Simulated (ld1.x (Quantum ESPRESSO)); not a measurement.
# Changing the settings of a PAW potential for Sb

One potential is built and tested. Then one design choice at a time is changed, to learn what it costs or gains.

Method: ld1.x (Quantum ESPRESSO) 7.5, PBE, fully relativistic.

2 further runs of the same task are left out: 2 that didn't finish.

## Step 1: The design

Typed settings, in words:

```
element                 : antimony (Sb, Z = 51)
type                    : PAW
frozen core             : [Kr]
valence charge          : 15
reference configuration : 4d10 5s2 5p3
partial waves           : 5s (bound): rcut 1.80, rcutus 2.00 bohr; 5s channel at 3.8 Ry: rcut 1.80, rcutus 2.00 bohr; 5p (bound): rcut 2.20, rcutus 2.55 bohr; 5p channel at 0.2 Ry: rcut 2.20, rcutus 2.55 bohr; 4d (bound): rcut 1.40, rcutus 1.65 bohr; 4d channel at -2.1 Ry: rcut 1.40, rcutus 1.65 bohr
local potential         : all-electron potential smoothed inside 1.25 bohr (lloc = -2)
core correction         : Bessel-smoothed model core inside 1.20 bohr
augmentation charge     : BESSEL, radius 1.50 bohr
```

An earlier all-electron run gives the scale for the radii.

All-electron outer shells of the reference configuration (PBE, scalar-relativistic, ld1.x):

```tsv
shell	level (eV)	outermost node (bohr)	outermost maximum (bohr)
4s	-148.83	0.39	0.73
4p	-101.79	0.39	0.76
4d	-33.51	0.38	0.84
5s	-12.83	0.95	1.90
5p	-4.83	1.04	2.35
```

## Step 2: The first potential

Contents of Sb.in:

```
 &input
   title='Sb', zed=51., rel=2, dft='PBE', iswitch=3,
   config='[Kr] 4d10 5s2 5p3', rel_dist='average',
   nld=5, rlderiv=2.75, eminld=-4.0, emaxld=5.0, deld=0.02
 /
 &inputp
   pseudotype=3, lpaw=.true., tm=.true., lloc=-2, rcloc=1.25,
   nlcc=.true., new_core_ps=.true., rcore=1.20,
   which_augfun='BESSEL', rmatch_augfun=1.50,
   file_pseudopw='Sb.UPF', file_wfcaegen='ae.wfc', file_wfcncgen='nc.wfc', file_beta='beta', file_chi='chi', file_wfcusgen='us.wfc'
 /
6
5S  1  0   2.00   0.00  1.80  2.00  0.0
5S  1  0   0.00   3.80  1.80  2.00  0.0
5P  2  1   3.00   0.00  2.20  2.55  0.0
5P  2  1   0.00   0.20  2.20  2.55  0.0
4D  3  2  10.00   0.00  1.40  1.65  0.0
4D  3  2   0.00  -2.10  1.40  1.65  0.0
 &test
   configts(1)='4d10 5s2 5p3'
 /
```

Started as:

```sh
$ ld1.x < Sb.in > Sb.out
```

The output, Sb.out (without the banner and most projector matrices):

```text
     Program LD1 v.7.5
     --------------------------- All-electron run ----------------------------

     Sb
     dirac relativistic calculation

     atomic number is 51.00
     dft =PBE   lsd =0 sic =0 latt =0  beta=0.20 tr2=1.0E-14
     Exchange-correlation= PBE
                           (   1   4   3   4   0   0   0)
     mesh =1243 r(mesh) =  98.80758 a.u. xmin = -7.00 dx = 0.01250
     1 Ry =  13.60569312 eV, c = 137.03599908

     n l j   nl                  e(Ry)          e(Ha)          e(eV)
     Spin orbit split results
     1 0 0.5 1S 1( 2.00)     -2225.9125     -1112.9563    -30285.0829
     2 0 0.5 2S 1( 2.00)      -338.6110      -169.3055     -4607.0372
     2 1 0.5 2P 1( 2.00)      -316.7719      -158.3860     -4309.9017
     2 1 1.5 2P 1( 4.00)      -298.2637      -149.1319     -4058.0848
     3 0 0.5 3S 1( 2.00)       -66.3886       -33.1943      -903.2624
     3 1 0.5 3P 1( 2.00)       -57.4646       -28.7323      -781.8460
     3 1 1.5 3P 1( 4.00)       -54.0495       -27.0247      -735.3803
     4 0 0.5 4S 1( 2.00)       -10.9296        -5.4648      -148.7051
     4 1 0.5 4P 1( 2.00)        -7.9126        -3.9563      -107.6570
     4 1 1.5 4P 1( 4.00)        -7.2815        -3.6408       -99.0700
     3 2 1.5 3D 1( 4.00)       -38.2981       -19.1491      -521.0728
     3 2 2.5 3D 1( 6.00)       -37.5884       -18.7942      -511.4168
     4 2 1.5 4D 1( 4.00)        -2.5152        -1.2576       -34.2211
     4 2 2.5 4D 1( 6.00)        -2.4238        -1.2119       -32.9780
     5 0 0.5 5S 1( 2.00)        -0.9421        -0.4711       -12.8184
     5 1 0.5 5P 1( 1.00)        -0.3856        -0.1928        -5.2469
     5 1 1.5 5P 1( 2.00)        -0.3410        -0.1705        -4.6392
     Averaged results
     1 0     1S 1( 2.00)     -2225.9125     -1112.9563    -30285.0829
     2 0     2S 1( 2.00)      -338.6110      -169.3055     -4607.0372
     2 1     2P 1( 6.00)      -304.4331      -152.2166     -4142.0238
     3 0     3S 1( 2.00)       -66.3886       -33.1943      -903.2624
     3 1     3P 1( 6.00)       -55.1878       -27.5939      -750.8689
     4 0     4S 1( 2.00)       -10.9296        -5.4648      -148.7051
     4 1     4P 1( 6.00)        -7.4919        -3.7459      -101.9324
     3 2     3D 1(10.00)       -37.8723       -18.9362      -515.2792
     4 2     4D 1(10.00)        -2.4604        -1.2302       -33.4752
     5 0     5S 1( 2.00)        -0.9421        -0.4711       -12.8184
     5 1     5P 1( 3.00)        -0.3559        -0.1779        -4.8418

     final scf error:  2.5E-15 reached in  26 iterations

     Etot =  -12967.001108 Ry,   -6483.500554 Ha, -176425.037803 eV

     Ekin =   13683.704019 Ry,    6841.852009 Ha,  186176.277663 eV
     Encl =  -31487.948944 Ry,  -15743.974472 Ha, -428415.370405 eV
     Eh   =    5178.452823 Ry,    2589.226412 Ha,   70456.439967 eV
     Exc  =    -341.209006 Ry,    -170.604503 Ha,   -4642.385028 eV

     normalization and overlap integrals

     s(1S/1S) =  1.000000  <r> =   0.0284  <r2> =    0.0011  r(max) =   0.0184
     s(2S/2S) =  1.000000  <r> =   0.1222  <r2> =    0.0177  r(max) =   0.1034
     s(2P/2P) =  1.000000  <r> =   0.1033  <r2> =    0.0131  r(max) =   0.0805
     s(2P/2P) =  1.000000  <r> =   0.1087  <r2> =    0.0144  r(max) =   0.0846
     s(3S/3S) =  1.000000  <r> =   0.3302  <r2> =    0.1248  r(max) =   0.2991
     s(3P/3P) =  1.000000  <r> =   0.3208  <r2> =    0.1197  r(max) =   0.2881
     s(3P/3P) =  1.000000  <r> =   0.3321  <r2> =    0.1280  r(max) =   0.2954
     s(4S/4S) =  1.000000  <r> =   0.7908  <r2> =    0.7075  r(max) =   0.7266
     s(4P/4P) =  1.000000  <r> =   0.8325  <r2> =    0.7915  r(max) =   0.7450
     s(4P/4P) =  1.000000  <r> =   0.8617  <r2> =    0.8479  r(max) =   0.7735
     s(3D/3D) =  1.000000  <r> =   0.3033  <r2> =    0.1092  r(max) =   0.2419
     s(3D/3D) =  1.000000  <r> =   0.3069  <r2> =    0.1117  r(max) =   0.2449
     s(4D/4D) =  1.000000  <r> =   1.0227  <r2> =    1.2362  r(max) =   0.8442
     s(4D/4D) =  1.000000  <r> =   1.0360  <r2> =    1.2692  r(max) =   0.8549
     s(5S/5S) =  1.000000  <r> =   2.2274  <r2> =    5.6528  r(max) =   1.9025
     s(5P/5P) =  1.000000  <r> =   2.8244  <r2> =    9.2941  r(max) =   2.2664
     s(5P/5P) =  1.000000  <r> =   2.9664  <r2> =   10.2679  r(max) =   2.3826

     ------------------------ End of All-electron run ------------------------

     --------------------- Generating PAW atomic setup --------------------

      Generating local potential from pseudized AE potential:
      Matching radius rcloc =   1.2500
      Enforcing V''(0)=0 (lloc=-2)

      Local pseudo, rcloc= 1.244 Estimated cut-off energy=    20.60 Ry

      Computing core charge for nlcc:

       r > 1.21 : true rho core
      Core charge pseudized with two Bessel functions
      Integrated core pseudo-charge :  11.35

     Fully relativistic calculation: |psi|^2

     Wfc 5S LC norm =  0.99991484 SC norm =  0.00008352 missing  0.00000164
     Speed at rcutus      0.781 a.u.,  v/c =  0.005700,  (v/c)^2 =  0.00003249

     Wfc 5P LC norm =  0.99994811 SC norm =  0.00005165 missing  0.00000024
     Speed at rcutus      0.545 a.u.,  v/c =  0.003977,  (v/c)^2 =  0.00001582

     Wfc 5P LC norm =  0.99995309 SC norm =  0.00004299 missing  0.00000392
     Speed at rcutus      0.556 a.u.,  v/c =  0.004055,  (v/c)^2 =  0.00001645

     Wfc 4D LC norm =  0.99963716 SC norm =  0.00036283 missing  0.00000001
     Speed at rcutus      0.417 a.u.,  v/c =  0.003043,  (v/c)^2 =  0.00000926

     Wfc 4D LC norm =  0.99964510 SC norm =  0.00035485 missing  0.00000006
     Speed at rcutus      0.453 a.u.,  v/c =  0.003307,  (v/c)^2 =  0.00001094
      Wfc-us  5S rcutus= 2.000  Estimated cut-off energy=    11.35 Ry
      Wfc-us  5S rcutus= 2.000  Estimated cut-off energy=    21.37 Ry
      Wfc-us  5P rcutus= 2.568  Estimated cut-off energy=    11.62 Ry
      Wfc-us  5P rcutus= 2.568  Estimated cut-off energy=    11.52 Ry
      Wfc-us  5P rcutus= 2.568  Estimated cut-off energy=    12.97 Ry
      Wfc-us  5P rcutus= 2.568  Estimated cut-off energy=    12.63 Ry
      Wfc-us  4D rcutus= 1.638  Estimated cut-off energy=    44.91 Ry
      Wfc-us  4D rcutus= 1.638  Estimated cut-off energy=    44.84 Ry
      Wfc-us  4D rcutus= 1.638  Estimated cut-off energy=    49.99 Ry
      Wfc-us  4D rcutus= 1.638  Estimated cut-off energy=    48.32 Ry

     Required augmentation: BESSEL   radius:    1.500000
     Suggested rho cutoff for augmentation:  44.11 Ry

     Estimated PAW energy = -476.486511 Ryd

     The PAW screened D coefficients
     2.37083     2.46433     0.00000     0.00000     0.00000     0.00000
     0.00000     0.00000     0.00000     0.00000
     2.46433     2.74440     0.00000     0.00000     0.00000     0.00000
     0.00000     0.00000     0.00000     0.00000
     0.00000     0.00000     0.95835     0.00000     0.80182     0.00000
     0.00000     0.00000     0.00000     0.00000
     0.00000     0.00000     0.00000     0.83765     0.00000     0.72849
     0.00000     0.00000     0.00000     0.00000
     0.00000     0.00000     0.80182     0.00000     0.67358     0.00000
     0.00000     0.00000     0.00000     0.00000
     0.00000     0.00000     0.00000     0.72849     0.00000     0.63560
     0.00000     0.00000     0.00000     0.00000
     0.00000     0.00000     0.00000     0.00000     0.00000     0.00000
    -2.39183     0.00000    -1.26639     0.00000
     0.00000     0.00000     0.00000     0.00000     0.00000     0.00000
     0.00000    -2.28435     0.00000    -1.21028
     0.00000     0.00000     0.00000     0.00000     0.00000     0.00000
    -1.26639     0.00000    -0.67087     0.00000
     0.00000     0.00000     0.00000     0.00000     0.00000     0.00000
     0.00000    -1.21028     0.00000    -0.64089

     The PAW descreened D coefficients (US)
     0.25135     0.36991     0.00000     0.00000     0.00000     0.00000
     0.00000     0.00000     0.00000     0.00000
     0.36991     0.71816     0.00000     0.00000     0.00000     0.00000
     0.00000     0.00000     0.00000     0.00000
     0.00000     0.00000    -0.80731     0.00000    -0.64263     0.00000
     0.00000     0.00000     0.00000     0.00000
     0.00000     0.00000     0.00000    -0.72999     0.00000    -0.61301
     0.00000     0.00000     0.00000     0.00000
     0.00000     0.00000    -0.64263     0.00000    -0.51166     0.00000
     0.00000     0.00000     0.00000     0.00000
     0.00000     0.00000     0.00000    -0.61301     0.00000    -0.51476
     0.00000     0.00000     0.00000     0.00000
     0.00000     0.00000     0.00000     0.00000     0.00000     0.00000
     2.63205     0.00000     1.47709     0.00000
     0.00000     0.00000     0.00000     0.00000     0.00000     0.00000
     0.00000     2.54675     0.00000     1.42186
     0.00000     0.00000     0.00000     0.00000     0.00000     0.00000
     1.47709     0.00000     0.82848     0.00000
     0.00000     0.00000     0.00000     0.00000     0.00000     0.00000
     0.00000     1.42186     0.00000     0.79324

     ------------------- End of pseudopotential generation -------------------

     [... the all-electron block is printed once more ...]


     Computing logarithmic derivative in   2.75094
     Computing logarithmic derivative in   2.75094
     Computing the partial wave expansion
     R is outside the sphere for l=    0 j= 0.50
     R is outside the sphere for l=    0 j= 0.50
     R is outside the sphere for l=    1 j= 0.50
     R is outside the sphere for l=    1 j= 0.50
     R is outside the sphere for l=    1 j= 1.50
     R is outside the sphere for l=    1 j= 1.50
     R is outside the sphere for l=    2 j= 1.50
     R is outside the sphere for l=    2 j= 1.50
     R is outside the sphere for l=    2 j= 2.50
     R is outside the sphere for l=    2 j= 2.50

     ---------------------- Testing the pseudopotential ----------------------

     Sb
     dirac relativistic calculation

     atomic number is 51.00   valence charge is 15.00
     dft = SLA  PW   PBX  PBC   lsd =0 sic =0 latt =0  beta=0.20 tr2=1.0E-14
     mesh =1243 r(mesh) =  98.80758 xmin = -7.00 dx = 0.01250

     n l  j  nl             e AE (Ry)       e PS (Ry)    De AE-PS (Ry)
     3 2 1.5 4D   1( 4.00)       -2.51520       -2.51520        0.00000
     3 2 2.5 4D   1( 6.00)       -2.42384       -2.42384        0.00000
     1 0 0.5 5S   1( 2.00)       -0.94214       -0.94214        0.00000
     2 1 0.5 5P   1( 1.00)       -0.38564       -0.38564       -0.00000
     2 1 1.5 5P   1( 2.00)       -0.34097       -0.34098        0.00000

     eps = 5.5E-15  iter =  5

     Etot =  -12967.001108 Ry,   -6483.500554 Ha, -176425.037803 eV
     Etotps =  -476.486536 Ry,    -238.243268 Ha,   -6482.929586 eV

     Ekin =     295.362824 Ry,     147.681412 Ha,    4018.615937 eV
     Encl =    -571.046829 Ry,    -285.523415 Ha,   -7769.487914 eV
     Ehrt =     140.406483 Ry,      70.203241 Ha,    1910.327516 eV
     Ecxc =    -341.209013 Ry,    -170.604507 Ha,   -4642.385124 eV
     (Ecc =     -23.627172 Ry,     -11.813586 Ha,    -321.464055 eV)

     ---------------------- End of pseudopotential test ----------------------
```

It took 2.3 s on 1 thread, shared host. This counts the later configuration tests of the new file too.

## Step 3: Testing the new file in other configurations

Contents of Sb.test.in:

```
 &input
   title='Sb', zed=51., rel=2, dft='PBE', iswitch=2,
   config='[Kr] 4d10 5s2 5p3', rel_dist='average'
 /
 &test
   file_pseudo='Sb.UPF', nconf=8,
   configts(1)='4d10 5s2 5p3',
   configts(2)='4d10 5s2 5p2',
   configts(3)='4d10 5s2 5p1',
   configts(4)='4d10 5s2 5p0',
   configts(5)='4d10 5s2 5p2.5',
   configts(6)='4d10 5s1 5p4',
   configts(7)='4d10 5s0 5p5',
   configts(8)='4d9 5s2 5p4'
 /
```

Started as:

```sh
$ ld1.x < Sb.test.in > Sb.test.out
```

Sb.test.out, the pseudopotential blocks, each with the warnings that came before it:

```text
     ---------------------- Testing the pseudopotential ----------------------

     Sb
     dirac relativistic calculation

     atomic number is 51.00   valence charge is 15.00
     dft =SLA  PW   PBX  PBC   lsd =0 sic =0 latt =0  beta=0.20 tr2=1.0E-14
     mesh =1243 r(mesh) =  98.80758 xmin = -7.00 dx = 0.01250

     n l  j  nl             e AE (Ry)       e PS (Ry)    De AE-PS (Ry)
     3 2 1.5 4D   1( 4.00)       -2.51520       -2.51520        0.00000
     3 2 2.5 4D   1( 6.00)       -2.42384       -2.42384        0.00000
     1 0 0.5 5S   1( 2.00)       -0.94214       -0.94214        0.00000
     2 1 0.5 5P   1( 1.00)       -0.38564       -0.38564       -0.00000
     2 1 1.5 5P   1( 2.00)       -0.34097       -0.34098        0.00000

     eps = 5.6E-15  iter =  5

     Etot =  -12967.001108 Ry,   -6483.500554 Ha, -176425.037803 eV
     Etotps =  -476.486536 Ry,    -238.243268 Ha,   -6482.929586 eV

     Ekin =     295.362824 Ry,     147.681412 Ha,    4018.615937 eV
     Encl =    -571.046829 Ry,    -285.523415 Ha,   -7769.487914 eV
     Ehrt =     140.406483 Ry,      70.203241 Ha,    1910.327516 eV
     Ecxc =    -341.209013 Ry,    -170.604507 Ha,   -4642.385124 eV
     (Ecc =     -23.627172 Ry,     -11.813586 Ha,    -321.464055 eV)

     ---------------------- End of pseudopotential test ----------------------

     ---------------------- Testing the pseudopotential ----------------------

     Sb
     [...]
     n l  j  nl             e AE (Ry)       e PS (Ry)    De AE-PS (Ry)
     3 2 1.5 4D   1( 4.00)       -3.14022       -3.14184        0.00163
     3 2 2.5 4D   1( 6.00)       -3.04867       -3.05025        0.00158
     1 0 0.5 5S   1( 2.00)       -1.51601       -1.51600       -0.00001
     2 1 0.5 5P   1( 0.67)       -0.91870       -0.91862       -0.00008
     2 1 1.5 5P   1( 1.33)       -0.86451       -0.86444       -0.00007

     eps = 1.9E-15  iter = 15

     Etot =  -12966.388619 Ry,   -6483.194309 Ha, -176416.704460 eV
     Etotps =  -475.874079 Ry,    -237.937039 Ha,   -6474.596680 eV
     dEtot_ae =       0.612489 Ry
     dEtot_ps =       0.612457 Ry,   Delta E=       0.000032 Ry

     [...]
     ---------------------- End of pseudopotential test ----------------------

     ---------------------- Testing the pseudopotential ----------------------

     Sb
     [...]
     n l  j  nl             e AE (Ry)       e PS (Ry)    De AE-PS (Ry)
     3 2 1.5 4D   1( 4.00)       -3.86474       -3.86936        0.00463
     3 2 2.5 4D   1( 6.00)       -3.77282       -3.77731        0.00449
     1 0 0.5 5S   1( 2.00)       -2.16123       -2.16119       -0.00004
     2 1 0.5 5P   1( 0.33)       -1.52015       -1.51987       -0.00028
     2 1 1.5 5P   1( 0.67)       -1.45581       -1.45557       -0.00024

     eps = 9.6E-15  iter = 13

     Etot =  -12965.213480 Ry,   -6482.606740 Ha, -176400.715889 eV
     Etotps =  -474.699093 Ry,    -237.349547 Ha,   -6458.610190 eV
     dEtot_ae =       1.787628 Ry
     dEtot_ps =       1.787443 Ry,   Delta E=       0.000185 Ry

     [...]
     ---------------------- End of pseudopotential test ----------------------

     ---------------------- Testing the pseudopotential ----------------------

     Sb
     [...]
     n l  j  nl             e AE (Ry)       e PS (Ry)    De AE-PS (Ry)
     3 2 1.5 4D   1( 4.00)       -4.66776       -4.67755        0.00980  !
     3 2 2.5 4D   1( 6.00)       -4.57525       -4.58477        0.00952  !
     1 0 0.5 5S   1( 2.00)       -2.85875       -2.85879        0.00003
     2 1 0.5 5P   1( 0.00)       -2.17287       -2.17219       -0.00067
     2 1 1.5 5P   1( 0.00)       -2.09782       -2.09720       -0.00062

     eps = 7.8E-15  iter = 26

     Etot =  -12963.417229 Ry,   -6481.708614 Ha, -176376.276638 eV
     Etotps =  -472.903243 Ry,    -236.451622 Ha,   -6434.176407 eV
     dEtot_ae =       3.583880 Ry
     dEtot_ps =       3.583293 Ry,   Delta E=       0.000587 Ry

     [...]
     ---------------------- End of pseudopotential test ----------------------

     ---------------------- Testing the pseudopotential ----------------------

     Sb
     [...]
     n l  j  nl             e AE (Ry)       e PS (Ry)    De AE-PS (Ry)
     3 2 1.5 4D   1( 4.00)       -2.81334       -2.81400        0.00066
     3 2 2.5 4D   1( 6.00)       -2.72190       -2.72255        0.00065
     1 0 0.5 5S   1( 2.00)       -1.21837       -1.21837       -0.00000
     2 1 0.5 5P   1( 0.83)       -0.64203       -0.64201       -0.00003
     2 1 1.5 5P   1( 1.67)       -0.59268       -0.59266       -0.00002

     eps = 5.2E-15  iter = 12

     Etot =  -12966.760787 Ry,   -6483.380394 Ha, -176421.768068 eV
     Etotps =  -476.246223 Ry,    -238.123112 Ha,   -6479.659961 eV
     dEtot_ae =       0.240321 Ry
     dEtot_ps =       0.240313 Ry,   Delta E=       0.000008 Ry

     [...]
     ---------------------- End of pseudopotential test ----------------------

     ---------------------- Testing the pseudopotential ----------------------

     Sb
     [...]
     n l  j  nl             e AE (Ry)       e PS (Ry)    De AE-PS (Ry)
     3 2 1.5 4D   1( 4.00)       -2.61770       -2.61734       -0.00036
     3 2 2.5 4D   1( 6.00)       -2.52600       -2.52565       -0.00035
     1 0 0.5 5S   1( 1.00)       -1.00038       -1.00031       -0.00007
     2 1 0.5 5P   1( 1.33)       -0.43000       -0.43004        0.00003
     2 1 1.5 5P   1( 2.67)       -0.38248       -0.38252        0.00004

     eps = 6.8E-15  iter = 10

     Etot =  -12966.406823 Ry,   -6483.203412 Ha, -176416.952145 eV
     Etotps =  -475.892295 Ry,    -237.946148 Ha,   -6474.844530 eV
     dEtot_ae =       0.594285 Ry
     dEtot_ps =       0.594241 Ry,   Delta E=       0.000044 Ry

     [...]
     ---------------------- End of pseudopotential test ----------------------

     ---------------------- Testing the pseudopotential ----------------------

     Sb
     [...]
     n l  j  nl             e AE (Ry)       e PS (Ry)    De AE-PS (Ry)
     3 2 1.5 4D   1( 4.00)       -2.71494       -2.71320       -0.00174
     3 2 2.5 4D   1( 6.00)       -2.62290       -2.62122       -0.00168
     1 0 0.5 5S   1( 0.00)       -1.05433       -1.05422       -0.00011
     2 1 0.5 5P   1( 1.67)       -0.47124       -0.47134        0.00010
     2 1 1.5 5P   1( 3.33)       -0.42107       -0.42118        0.00011

     eps = 6.6E-15  iter = 13

     Etot =  -12965.797430 Ry,   -6482.898715 Ha, -176408.660922 eV
     Etotps =  -475.283064 Ry,    -237.641532 Ha,   -6466.555511 eV
     dEtot_ae =       1.203679 Ry
     dEtot_ps =       1.203472 Ry,   Delta E=       0.000206 Ry

     [...]
     ---------------------- End of pseudopotential test ----------------------

     Warning: n=1, l=0 expected 0 nodes, found 1
     ---------------------- Testing the pseudopotential ----------------------

     Sb
     [...]
     n l  j  nl             e AE (Ry)       e PS (Ry)    De AE-PS (Ry)
     3 2 1.5 4D   1( 3.60)       -2.95589       -2.76066       -0.19523  !
     3 2 2.5 4D   1( 5.40)       -2.86004       -2.66832       -0.19172  !
     1 0 0.5 5S   1( 2.00)       -1.07970       -1.07489       -0.00481
     2 1 0.5 5P   1( 1.33)       -0.47097       -0.47275        0.00178
     2 1 1.5 5P   1( 2.67)       -0.41662       -0.41822        0.00160

     eps = 2.0E-15  iter = 28

     Etot =  -12964.717097 Ry,   -6482.358549 Ha, -176393.962252 eV
     Etotps =  -474.262118 Ry,    -237.131059 Ha,   -6452.664841 eV
     dEtot_ae =       2.284011 Ry
     dEtot_ps =       2.224418 Ry,   Delta E=       0.059593 Ry

     [...]
     ---------------------- End of pseudopotential test ----------------------
```

The tests as a table, with energies relative to 4d10 5s2 5p3. A star marks tests that logged a warning.

| valence configuration | charge | ΔE all-electron (eV) | error AE − PS (meV) |
| --- | --- | --- | --- |
| 4d10 5s2 5p2 | +1 | 8.333 | +0.4 |
| 4d10 5s2 5p1 | +2 | 24.322 | +2.5 |
| 4d10 5s2 5p0 | +3 | 48.761 | +8.0 |
| 4d10 5s2 5p2.5 | +0.5 | 3.270 | +0.1 |
| 4d10 5s1 5p4 | 0 | 8.086 | +0.6 |
| 4d10 5s0 5p5 | 0 | 16.377 | +2.8 |
| 4d9 5s2 5p4 * | 0 | 31.076 | +811 |

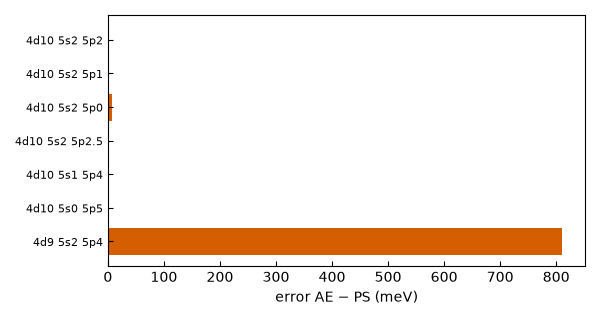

Error of the potential in each test configuration.

(Continued in part 2 of 2.)
